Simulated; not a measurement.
# TiSi4Mo: one candidate of a structure search

Where does this trial cell of TiSi4Mo go when cell and atoms are let free?

Computed with an electronic-structure code (DFT PBE, scalar-relativistic, plane waves, PAW, unless a step's input says otherwise).

1 further run of the same task is left out (it didn't finish).

**1. The starting structure**

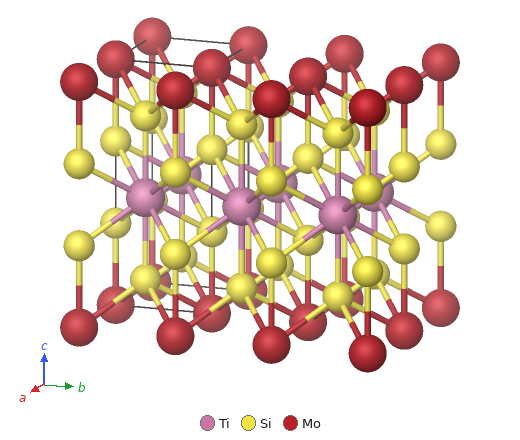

The starting structure, seen slightly off an axis (titanium pink, silicon yellow, molybdenum red). 2×3×1 cells are drawn. Atoms on the faces are drawn again on the opposite ones.

As a file:

```cif
data_structure
_symmetry_space_group_name_H-M 'P 1'
_symmetry_Int_Tables_number 1
_cell_length_a 3.3583
_cell_length_b 3.3583
_cell_length_c 8.2498
_cell_angle_alpha 90.000
_cell_angle_beta 90.000
_cell_angle_gamma 90.000
_cell_volume 93.04
loop_
_atom_site_label
_atom_site_type_symbol
_atom_site_fract_x
_atom_site_fract_y
_atom_site_fract_z
_atom_site_occupancy
Ti1 Ti 0.50000 0.50000 0.50000 1
Si1 Si 0.00000 0.00000 0.33300 1
Si2 Si 0.50000 0.50000 0.83300 1
Si3 Si 0.00000 0.00000 0.66700 1
Si4 Si 0.50000 0.50000 0.16700 1
Mo1 Mo 0.00000 0.00000 0.00000 1
```

The start is an ordering of an alloy on its end members' structure types: elements ordered on the sites of the Si2Mo type, Ti/Mo on Mo (P4/mmm, No. 123).

**2. Probe: one point on a coarse mesh**

The input, input.yaml:

```yaml
crystal:
  lattice:
    - [3.35825414, 0.0, 0.0]
    - [0.0, 3.35825414, 0.0]
    - [0.0, 0.0, 8.24976112]
  atoms:
    - { symbol: Ti, position: [0.5, 0.5, 0.5] }
    - { symbol: Si, position: [0.0, 0.0, 0.333] }
    - { symbol: Si, position: [0.5, 0.5, 0.833] }
    - { symbol: Si, position: [0.0, 0.0, 0.667] }
    - { symbol: Si, position: [0.5, 0.5, 0.167] }
    - { symbol: Mo, position: [0.0, 0.0, 0.0] }
basis:
  ecutwfc: 420
kpoints:
  mp_grid: { grid: [6, 6, 2] }
hamiltonian:
  xc: pbe
scf:
  occupations: { method: gaussian, width: 0.1 }
  lower_state_search: "off"
output:
  forces: true
  stress: true
  eigenvalues: true
```

The run is started by

```sh
dft run input.yaml --threads 1 --pin off --max-ram 2560MiB --backend cpu --events-out ev --progress --plain --runs-dir out
```

Log, cut to the lines that bear on the results:

```text
[...]
SCF converged after 6 iterations
Free energy (F): -10001.093488 eV
[...]
E sigma→0 (E₀):  -10001.089323 eV
Entropy (-TS):   -0.008330 eV (-1.388 meV/atom)
Fermi energy:    11.943416 eV
[...]
--- Forces (eV/Å), atoms counted from 1 ---
  atom   1  Ti     0.00000000     0.00000000     0.00000000
  atom   2  Si     0.00000000     0.00000000    -0.17923214
  atom   3  Si     0.00000000     0.00000000     0.47133202
  atom   4  Si     0.00000000     0.00000000     0.17923214
  atom   5  Si     0.00000000     0.00000000    -0.47133202
  atom   6  Mo    -0.00000000    -0.00000000     0.00000000
[...]
--- Stress (GPa, compression-positive) ---
      -15.538861       0.000000       0.000000
        0.000000     -15.538861       0.000000
        0.000000       0.000000     -13.026997
  P = ⅓ Tr σ = -14.7016 GPa (-147.016 kbar)
--- Band table (eV; the first three rows and the last of 20) ---
  k-point 0: bands = ["-48.6962", "-44.3703", "-22.7803", "-22.7178", "-22.7178", "-20.6730", "-20.5972", "-20.5972", "0.1773", "1.6541", "3.4028", "7.3359", "8.8031", "9.7045", "10.4521", "10.4521", "11.1046", "11.5034", "11.9749", "11.9749", "12.6627", "12.6906", "12.6906", "13.9686", [...]
[...]
```

Run time: 5.3 s. Hardware: 1 thread of Intel Xeon Platinum 8375C at 2.90GHz (Ice Lake), shared host; peak memory 0.45 GiB.

From the probe: pressure -14.7 GPa, largest force 0.47 eV/Å, gap on this mesh none (metal). A guess like this is first relaxed loosely on the coarse mesh.

**3. Rough relaxation on the coarse mesh**

input.yaml: that of step 2 with these lines changed.

```diff
@@ -25 +25,6 @@
   eigenvalues: true
+relax:
+  adjacent_minimum: "off"
+  f_tol: 0.04
+  max_steps: 70
+  cell: { stress_tol: 0.4 }
```

The run is started by

```sh
dft run input.yaml --threads 1 --pin off --max-ram 2560MiB --backend cpu --events-out ev --progress --plain --runs-dir out
```

Log:

```text
Warning: RAYON_NUM_THREADS=1 ignored (pool sized by the plan → 1); use --threads N
Engine: dft, x86_64-unknown-linux-gnu
Pseudopotentials: kind: paw
Pseudopotential: Ti, paw, valence charge 12, recommended cutoff 420 eV (normal), Ti.paw
Pseudopotential: Si, paw, valence charge 4, recommended cutoff 420 eV (normal), Si.paw
Pseudopotential: Mo, paw, valence charge 14, recommended cutoff 420 eV (normal), Mo.paw
Functional definition: PBE
  parameter kappa = 0.804
  parameter beta = 0.06672455060314922
  exchange = pbe_x(kappa = kappa, mu = beta*pi^2/3)
  correlation = pbe_c(beta = beta)
Crystal: 6 atoms, lattice volume = 93.040 Å³
Basis set: ecut = 420 eV, 1819 PW (Γ), exchange–correlation on 48×48×120 points (8 copies of the dense FFT grid, shifted against one another)
Bands: 27, of which v1, the nominal top of the filled ones, is band 21 counted from 1 (20 counted from 0)
Symmetry: 16 space group operations
Space group: P4/mmm (ITA 123), of the structure as read, at distance tolerance 4.5e-5 Å
k-points: 20 of 72
Non-local potential: Ti, projectors of the file, l = 0: 3, l = 1: 2, l = 2: 3, l = 3: 1
Non-local potential: Si, projectors of the file, l = 0: 2, l = 1: 2, l = 2: 2
Non-local potential: Mo, projectors of the file, l = 0: 3, l = 1: 2, l = 2: 2, l = 3: 1
PAW form: soft (Blöchl's): semilocal exchange-correlation on the pseudo side does not see the compensation charge
PAW one-centre angular grid: Ti, 590 points (default); XC on 64 Gauss nodes
PAW one-centre angular grid: Si, 110 points (default); XC on 64 Gauss nodes
PAW one-centre angular grid: Mo, 590 points (default); XC on 64 Gauss nodes
Initial density: superposition of atomic densities (neutral atoms: chi_scale 0, normalization atom), corrected by the library's trained network
Initial wavefunctions: pseudopotential atomic-orbital guess
Functional: x = pbe(κ = 0.804, μ = 0.2195149727645171), c = pbe(β = 0.06672455060314922)
SCF iter   1: F=—  HF=-10001.106476 eV  |F-HF|=—  |Δ(HF+E_count)|=         —  Δρ=7.15e-3  dr2=1.31e-1  ethr=1.77e-3  ⟨swp⟩=6.2  Hψ=2355  notcnv=0
preconditioner: auto → Kerker (q_TF=auto, 2.390 Å⁻¹)  [metal: Δε(μ)=0.056 eV  Ē_g=6.023 eV  σ=0.100 eV  W_gap=0.31  n_scr=18 (ndim 8)  ℏωp=19.6 eV  f_vac=0.000  D(μ)=1.65/eV (n_scr^D=4)]
SCF iter   2: F=—  HF=-10001.098451 eV  |F-HF|=—  |Δ(HF+E_count)|=   8.02e-3  Δρ=3.83e-3  dr2=4.93e-2  ethr=3.13e-4  ⟨swp⟩=1.0  Hψ=700  notcnv=0  defer=1
SCF iter   3: F=—  HF=-10001.093612 eV  |F-HF|=—  |Δ(HF+E_count)|=   4.84e-3  Δρ=4.84e-4  dr2=7.77e-4  ethr=1.17e-4  ⟨swp⟩=2.1  Hψ=644  notcnv=0  defer=1
SCF iter   4: F=—  HF=-10001.093516 eV  |F-HF|=—  |Δ(HF+E_count)|=   9.64e-5  Δρ=1.67e-4  dr2=4.05e-5  ethr=1.85e-6  ⟨swp⟩=2.1  Hψ=694  notcnv=0  defer=1
SCF iter   5: F=—  HF=-10001.093488 eV  |F-HF|=—  |Δ(HF+E_count)|=   2.78e-5  Δρ=3.06e-5  dr2=1.11e-6  ethr=9.65e-8  ⟨swp⟩=2.2  Hψ=742  notcnv=0  defer=1
SCF iter   6: F=-10001.093488 eV  HF=-10001.093488 eV  |F-HF|=4.71e-8  |Δ(HF+E_count)|=   1.27e-7  Δρ=6.23e-6  dr2=5.65e-8  ethr=2.38e-10  ⟨swp⟩=8.9  Hψ=2446  notcnv=0
SCF 1 converged in 6 iterations: F = -10001.093488 eV  dr2 = 5.65e-8
relax step   1: F+E_penalty+E_count = -10001.09348772 eV  Δ(F+E_penalty+E_count) = +0.000e0 eV  max|allowed force component| = 4.713e-1 eV/Å  Δτ_max = 0.0000 Å  P = -14.702 GPa  Ω = 93.040 Å³  (6 SCF iters, dr2 threshold 1.00e-7 eV, accepted)
Crystal: 6 atoms, lattice volume = 81.765 Å³
Basis set: ecut = 420 eV, 1595 PW (Γ), exchange–correlation on 48×48×120 points (8 copies of the dense FFT grid, shifted against one another)
Initial density: handed on by an earlier stage of this run
Initial wavefunctions: those handed on with the density
SCF iter   1: F=—  HF=-10001.722103 eV  |F-HF|=—  |Δ(HF+E_count)|=         —  Δρ=2.13e-2  dr2=2.25e0  ethr=3.10e-3  ⟨swp⟩=6.2  Hψ=2278  notcnv=0
preconditioner: auto → Kerker (q_TF=auto, 2.442 Å⁻¹)  [metal: Δε(μ)=0.095 eV  Ē_g=6.679 eV  σ=0.100 eV  W_gap=0.45  n_scr=18 (ndim 8)  ℏωp=20.9 eV  f_vac=0.000  D(μ)=1.59/eV (n_scr^D=4)]
SCF iter   2: F=—  HF=-10001.633205 eV  |F-HF|=—  |Δ(HF+E_count)|=   8.89e-2  Δρ=1.02e-2  dr2=6.06e-1  ethr=3.10e-3  ⟨swp⟩=1.5  Hψ=717  notcnv=0  defer=5
SCF iter   3: F=—  HF=-10001.596383 eV  |F-HF|=—  |Δ(HF+E_count)|=   3.68e-2  Δρ=1.80e-3  dr2=2.44e-2  ethr=1.44e-3  ⟨swp⟩=1.7  Hψ=561  notcnv=0  defer=16
SCF iter   4: F=—  HF=-10001.594483 eV  |F-HF|=—  |Δ(HF+E_count)|=   1.90e-3  Δρ=4.31e-4  dr2=2.41e-4  ethr=5.81e-5  ⟨swp⟩=1.9  Hψ=590  notcnv=0  defer=21
SCF iter   5: F=—  HF=-10001.594498 eV  |F-HF|=—  |Δ(HF+E_count)|=   1.45e-5  Δρ=1.41e-4  dr2=1.66e-5  ethr=5.73e-7  ⟨swp⟩=2.0  Hψ=761  notcnv=0  defer=22
SCF iter   6: F=—  HF=-10001.594494 eV  |F-HF|=—  |Δ(HF+E_count)|=   3.69e-6  Δρ=3.04e-5  dr2=8.86e-7  ethr=3.95e-8  ⟨swp⟩=2.4  Hψ=887  notcnv=0  defer=22
SCF iter   7: F=-10001.594494 eV  HF=-10001.594494 eV  |F-HF|=1.77e-8  |Δ(HF+E_count)|=   1.96e-7  Δρ=6.34e-6  dr2=2.85e-8  ethr=1.43e-9  ⟨swp⟩=9.2  Hψ=2374  notcnv=0
SCF 2 converged in 7 iterations: F = -10001.594494 eV  dr2 = 2.85e-8
relax step   2: F+E_penalty+E_count = -10001.59449390 eV  Δ(F+E_penalty+E_count) = -5.010e-1 eV  max|allowed force component| = 3.834e-1 eV/Å  Δτ_max = 0.0433 Å  P = +3.784 GPa  Ω = 81.765 Å³  energy of the carried Pulay correction = +2.287e-3 eV  (7 SCF iters, dr2 threshold 6.00e-7 eV, accepted)
Crystal: 6 atoms, lattice volume = 83.713 Å³
Basis set: ecut = 420 eV, 1643 PW (Γ), exchange–correlation on 48×48×120 points (8 copies of the dense FFT grid, shifted against one another)
iter 1 solved again at ethr=2.46e-4 eV; its pass at ethr=3.10e-3 eV (dr2=1.04e-1 eV) is discarded
SCF iter   1: F=—  HF=-10001.627537 eV  |F-HF|=—  |Δ(HF+E_count)|=         —  Δρ=4.51e-3  dr2=1.05e-1  ethr=2.46e-4  ⟨swp⟩=1.1  Hψ=2711  notcnv=0
preconditioner: auto → Resta (q_TF=auto, 2.432 Å⁻¹)  ε∞=10.8  [insulator: Δε(μ)=0.205 eV  Ē_g=6.614 eV  σ=0.100 eV  W_gap=0.55  n_scr=18 (ndim 8)  ℏωp=20.7 eV  f_vac=0.000  D(μ)=1.89/eV (n_scr^D=8)  ε∞_Penn≈10.8]
SCF iter   2: F=—  HF=-10001.621912 eV  |F-HF|=—  |Δ(HF+E_count)|=   5.62e-3  Δρ=1.97e-3  dr2=2.05e-2  ethr=2.46e-4  ⟨swp⟩=1.1  Hψ=541  notcnv=0
preconditioner: auto → Kerker (q_TF=auto, 2.432 Å⁻¹)  [metal: Δε(μ)=0.038 eV  Ē_g=6.600 eV  σ=0.100 eV  W_gap=0.21  n_scr=18 (ndim 8)  ℏωp=20.7 eV  f_vac=0.000  D(μ)=1.74/eV (n_scr^D=4)]
SCF iter   3: F=—  HF=-10001.620496 eV  |F-HF|=—  |Δ(HF+E_count)|=   1.42e-3  Δρ=2.75e-4  dr2=5.89e-5  ethr=4.88e-5  ⟨swp⟩=1.4  Hψ=555  notcnv=0
SCF iter   4: F=—  HF=-10001.620515 eV  |F-HF|=—  |Δ(HF+E_count)|=   1.85e-5  Δρ=5.37e-5  dr2=4.55e-6  ethr=1.40e-7  ⟨swp⟩=2.0  Hψ=760  notcnv=0
iter 5 did not close the SCF: its close was put off for the readings that it lacked (scf_convergence_deferred on its scf_iter line)
SCF iter   5: F=-10001.620514 eV  HF=-10001.620514 eV  |F-HF|=2.54e-8  |Δ(HF+E_count)|=   2.86e-7  Δρ=8.65e-6  dr2=5.48e-8  ethr=1.08e-8  ⟨swp⟩=2.3  Hψ=695  notcnv=0
SCF iter   6: F=-10001.620514 eV  HF=-10001.620514 eV  |F-HF|=3.00e-9  |Δ(HF+E_count)|=   1.07e-8  Δρ=2.07e-6  dr2=4.42e-9  ethr=1.31e-10  ⟨swp⟩=3.5  Hψ=2054  notcnv=0
SCF 3 converged in 6 iterations: F = -10001.620514 eV  dr2 = 4.42e-9
relax step   3: F+E_penalty+E_count = -10001.62051430 eV  Δ(F+E_penalty+E_count) = -2.602e-2 eV  max|allowed force component| = 9.544e-2 eV/Å  Δτ_max = 0.0185 Å  P = -0.735 GPa  Ω = 83.713 Å³  energy of the carried Pulay correction = +1.871e-3 eV  (6 SCF iters, dr2 threshold 6.00e-7 eV, accepted)
Crystal: 6 atoms, lattice volume = 83.425 Å³
iter 1 solved again at ethr=6.32e-6 eV; its pass at ethr=3.10e-3 eV (dr2=2.66e-3 eV) is discarded
SCF iter   1: F=—  HF=-10001.622291 eV  |F-HF|=—  |Δ(HF+E_count)|=         —  Δρ=9.58e-4  dr2=2.68e-3  ethr=6.32e-6  ⟨swp⟩=2.1  Hψ=2344  notcnv=0
preconditioner: auto → Resta (q_TF=auto, 2.433 Å⁻¹)  ε∞=10.8  [insulator: Δε(μ)=0.196 eV  Ē_g=6.622 eV  σ=0.100 eV  W_gap=0.52  n_scr=18 (ndim 8)  ℏωp=20.7 eV  f_vac=0.000  D(μ)=1.87/eV (n_scr^D=8)  ε∞_Penn≈10.8]
SCF iter   2: F=—  HF=-10001.622106 eV  |F-HF|=—  |Δ(HF+E_count)|=   1.85e-4  Δρ=4.20e-4  dr2=4.73e-4  ethr=6.32e-6  ⟨swp⟩=1.1  Hψ=541  notcnv=0
SCF iter   3: F=—  HF=-10001.622055 eV  |F-HF|=—  |Δ(HF+E_count)|=   5.07e-5  Δρ=6.88e-5  dr2=3.58e-6  ethr=1.13e-6  ⟨swp⟩=1.6  Hψ=561  notcnv=0
iter 4 did not close the SCF: its close was put off for the readings that it lacked (scf_convergence_deferred on its scf_iter line)
SCF iter   4: F=-10001.622055 eV  HF=-10001.622056 eV  |F-HF|=1.33e-7  |Δ(HF+E_count)|=   4.57e-8  Δρ=1.59e-5  dr2=1.96e-7  ethr=8.53e-9  ⟨swp⟩=2.1  Hψ=771  notcnv=0
iter 5 did not close the SCF: its close was put off for the readings that it lacked (scf_convergence_deferred on its scf_iter line)
SCF iter   5: F=-10001.622056 eV  HF=-10001.622056 eV  |F-HF|=2.35e-9  |Δ(HF+E_count)|=   2.32e-8  Δρ=2.43e-6  dr2=4.40e-9  ethr=4.66e-10  ⟨swp⟩=2.0  Hψ=889  notcnv=0
SCF iter   6: F=-10001.622056 eV  HF=-10001.622056 eV  |F-HF|=7.93e-10  |Δ(HF+E_count)|=  5.98e-10  Δρ=6.95e-7  dr2=8.56e-10  ethr=1.05e-11  ⟨swp⟩=1.3  Hψ=1602  notcnv=0
SCF 4 converged in 6 iterations: F = -10001.622056 eV  dr2 = 8.56e-10
relax step   4: F+E_penalty+E_count = -10001.62205552 eV  Δ(F+E_penalty+E_count) = -1.541e-3 eV  max|allowed force component| = 3.381e-2 eV/Å  Δτ_max = 0.0129 Å  P = -0.081 GPa  Ω = 83.425 Å³  energy of the carried Pulay correction = +1.932e-3 eV  (6 SCF iters, dr2 threshold 6.00e-7 eV, accepted)
Initial wavefunctions: pseudopotential atomic-orbital guess (no wavefunctions were taken with the density)
iter 1 solved again at ethr=2.23e-7 eV; its pass at ethr=3.10e-3 eV (dr2=9.35e-5 eV) is discarded
SCF iter   1: F=—  HF=-10001.620544 eV  |F-HF|=—  |Δ(HF+E_count)|=         —  Δρ=1.33e-4  dr2=1.89e-6  ethr=2.23e-7  ⟨swp⟩=3.0  Hψ=3712  notcnv=0
preconditioner: auto → Resta (q_TF=auto, 2.433 Å⁻¹)  ε∞=10.8  [insulator: Δε(μ)=0.188 eV  Ē_g=6.619 eV  σ=0.100 eV  W_gap=0.50  n_scr=18 (ndim 8)  ℏωp=20.7 eV  f_vac=0.000  D(μ)=1.82/eV (n_scr^D=8)  ε∞_Penn≈10.8]
SCF iter   2: F=—  HF=-10001.620555 eV  |F-HF|=—  |Δ(HF+E_count)|=   1.02e-5  Δρ=6.92e-5  dr2=4.99e-7  ethr=4.51e-9  ⟨swp⟩=2.5  Hψ=924  notcnv=0
SCF iter   3: F=—  HF=-10001.620555 eV  |F-HF|=—  |Δ(HF+E_count)|=   7.78e-7  Δρ=5.75e-6  dr2=5.77e-9  ethr=1.19e-9  ⟨swp⟩=2.0  Hψ=943  notcnv=0
iter 4 did not close the SCF: its close was put off for the readings that it lacked (scf_convergence_deferred on its scf_iter line)
SCF iter   4: F=-10001.620555 eV  HF=-10001.620555 eV  |F-HF|=1.00e-10  |Δ(HF+E_count)|=   7.81e-9  Δρ=1.19e-6  dr2=5.39e-10  ethr=1.37e-11  ⟨swp⟩=2.0  Hψ=924  notcnv=0
iter 5 did not close the SCF: its close was put off for the readings that it lacked (scf_convergence_deferred on its scf_iter line)
SCF iter   5: F=-10001.620555 eV  HF=-10001.620555 eV  |F-HF|=5.46e-12  |Δ(HF+E_count)|=  2.36e-10  Δρ=9.87e-8  dr2=5.55e-12  ethr=1.28e-12  ⟨swp⟩=2.7  Hψ=897  notcnv=0
SCF iter   6: F=-10001.620555 eV  HF=-10001.620555 eV  |F-HF|=0.00e0  |Δ(HF+E_count)|=  5.46e-12  Δρ=1.44e-8  dr2=1.51e-13  ethr=1.00e-12  ⟨swp⟩=2.0  Hψ=1296  notcnv=0
SCF 5 converged in 6 iterations: F = -10001.620555 eV  dr2 = 1.51e-13
relax step   5: F+E_penalty+E_count = -10001.62055529 eV  Δ(F+E_penalty+E_count) = +1.500e-3 eV  max|allowed force component| = 3.370e-2 eV/Å  Δτ_max = 0.0000 Å  P = -0.094 GPa  Ω = 83.425 Å³  stress off target by 1.85e-1 GPa  SCF on the basis re-selected at this cell (its energy is not comparable with the rows above)  (6 SCF iters)
basis re-selected at this cell: Δ(F+E_penalty+E_count) = +1.500e-3 eV, ΔP = -0.012 GPa vs the last step (what re-selecting the basis moved, of the pressure what is left beyond the Pulay correction that the steps carried, after the strain that the cell walked since its last selection, with what the two solves' SCF thresholds leave and, on support functions, any second-order correction that the steps lacked; it is no measure of the basis error at this ecutwfc). This SCF's stress stands 1.85e-1 GPa from its target on what of the cell is left free (relax.cell.stress_tol is 4.00e-1 GPa) and its largest allowed force component is 3.37e-2 eV/Å (relax.f_tol is 4.00e-2 eV/Å): within both
SCF converged after 6 iterations
Free energy (F): -10001.620555 eV
Harris-Foulkes:  -10001.620555 eV  (|F-HF|=0.00e0)
Internal energy: -10001.611458 eV  (E = F + TS)
E sigma→0 (E₀):  -10001.616007 eV
Entropy (-TS):   -0.009097 eV (-1.516 meV/atom)
Fermi energy:    13.696654 eV
--- Per-component energies (eV) ---
  E_band       = -167.961932
  E_kinetic    = 887.910808
  E_local      = -2212.830247  (includes V_loc(G=0)·N_el)
  E_nonlocal   = 250.621682
  E_hartree    = 889.393185
  E_xc         = -509.160806
  E_vxc        = -548.146379  (∫ρ·V_xc dr)
  E_paw        = -6299.343688  (= ΣΔE_a)
  E_vpaw       = -324.304366  (= ΣTr[D̂ρ^β])
  E_aug_tail   = 0.000188  (compensation charges beyond the density's cutoff)
  E_ewald      = -3008.202579
  E_smearing   = -0.009097  (= −TS)
  E_closure    = -0.000000  (closes the sum)
  Σ components = -10001.620555   (vs F -10001.620555, Δ=0.00e0)
--- Forces (eV/Å), atoms counted from 1 ---
  atom   1  Ti     0.00000000    -0.00000000     0.00000000
  atom   2  Si    -0.00000000     0.00000000     0.03369925
  atom   3  Si    -0.00000000     0.00000000    -0.02207950
  atom   4  Si     0.00000000     0.00000000    -0.03369925
  atom   5  Si     0.00000000     0.00000000     0.02207950
  atom   6  Mo    -0.00000000     0.00000000     0.00000000
  max |Σ_I F_I| component: 1.29e-26 eV/Å
--- Stress (GPa, compression-positive) ---
       -0.184828       0.000000       0.000000
        0.000000      -0.184828       0.000000
        0.000000       0.000000       0.088421
  P = ⅓ Tr σ = -0.0937 GPa (-0.937 kbar)
--- Band table (eV; the first three rows and the last of 20) ---
  k-point 0: bands = ["-46.7444", "-42.3587", "-20.9084", "-20.7850", "-20.7850", "-18.6974", "-18.5873", "-18.5873", "1.0984", "2.6434", "4.6174", "8.4872", "10.3896", "10.8965", "12.0358", "12.0358", "12.7454", "13.0614", "13.8966", "13.8966", "14.5233", "14.5233", "14.5590", "16.0577", "17.2261", "17.6092", "17.9192"]
  k-point 1: bands = ["-46.7444", "-42.3587", "-20.9084", "-20.7850", "-20.7850", "-18.6974", "-18.5873", "-18.5873", "1.5019", "1.8333", "6.0003", "6.7285", "10.9086", "11.7019", "12.1586", "12.1586", "12.9296", "13.0067", "13.2449", "13.2449", "14.5600", "16.0545", "16.0545", "16.0554", "16.1484", "16.1600", "16.1769"]
  k-point 2: bands = ["-46.7401", "-42.3553", "-20.9010", "-20.8464", "-20.7792", "-18.6920", "-18.6288", "-18.5834", "1.5130", "2.9623", "5.0273", "8.8263", "9.5444", "10.1728", "11.6835", "11.7142", "12.2941", "13.0099", "13.1026", "13.6959", "14.4773", "14.5348", "14.6615", "16.0160", "16.5843", "16.7667", "18.0433"]
  k-point 19: bands = ["-46.7106", "-42.3320", "-20.9898", "-20.9898", "-20.8523", "-18.7256", "-18.7256", "-18.6574", "5.3211", "6.5506", "8.0611", "8.0611", "8.0928", "8.5051", "8.5876", "8.5876", "11.3872", "11.7731", "12.1234", "12.1234", "12.8327", "12.8327", "14.2618", "14.9340", "16.3475", "17.1804", "17.8924"]
--- Relaxed structure (4 steps of the walk, 4 accepted, 1 SCFs on fresh bases) ---
  F+E_penalty+E_count = -10001.62055529 eV   max|allowed force component| = 3.370e-2 eV/Å   (the final SCF, on the basis selected at the relaxed cell)
  cell:  # Å, volume = 83.4247 Å³
    - [3.2100035766307906, -1.2489333630132245e-33, 0.0]
    - [-1.2489333630132245e-33, 3.2100035766307906, 0.0]
    - [0.0, 0.0, 8.096245664934115]
  atoms:
    - { symbol: Ti, position: [0.5, 0.5, 0.5000000000000001] }
    - { symbol: Si, position: [-1.4576240325826634e-34, 7.467336232493153e-36, 0.32826640832983744] }
    - { symbol: Si, position: [0.5, 0.5, 0.836319834436766] }
    - { symbol: Si, position: [-2.0311154552381374e-34, 1.2843818319888223e-35, 0.6717335916701627] }
    - { symbol: Si, position: [0.5, 0.5, 0.16368016556323395] }
    - { symbol: Mo, position: [2.4134430703417874e-34, 3.6141907365266866e-35, 1.9275263406803629e-19] }
```

Run time: 25 s. Hardware: 1 thread of Intel Xeon Platinum 8375C at 2.90GHz (Ice Lake), shared host; peak memory 0.47 GiB.

Relaxation path:

```
step  energy from step 1 (eV/cell)  largest force component (eV/Å)  pressure (GPa)  volume (Å³)
   1                        0.0000                          0.4713          -14.70        93.04
   2                       -0.5010                          0.3834            3.78        81.76
   3                       -0.5270                          0.0954           -0.74        83.71
   4                       -0.5286                          0.0338           -0.08        83.42
   5                       -0.5271                          0.0337           -0.09        83.42
```

Step 1 is the start. Step 5 repeats the geometry before it on a plane-wave basis chosen anew for that cell, so its energy need not be comparable with the rows above.

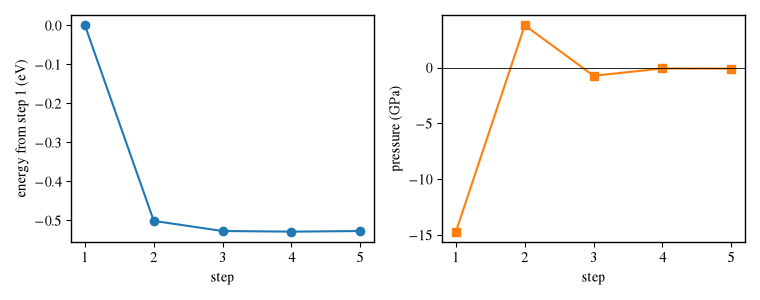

Energy and pressure along the relaxation.

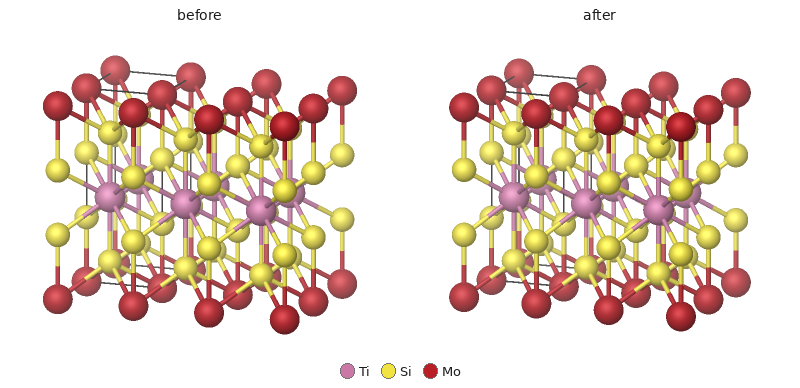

The structure before (left) and after (right) the relaxation, drawn at the same scale.

|  | before | after | change |
| --- | --- | --- | --- |
| a (Å) | 3.358 | 3.210 | -4.4 % |
| b (Å) | 3.358 | 3.210 | -4.4 % |
| c (Å) | 8.250 | 8.096 | -1.9 % |
| volume (Å³/atom) | 15.51 | 13.90 | -10.3 % |
| shortest distance (Å) | 2.741 | 2.628 | -4.1 % |
| space group (0.01 Å) | P4/mmm | P4/mmm | same |

Forces and stress were held to the start's 16 operations: a distortion of lower symmetry was not tested.

(Continued in part 2 of 2.)
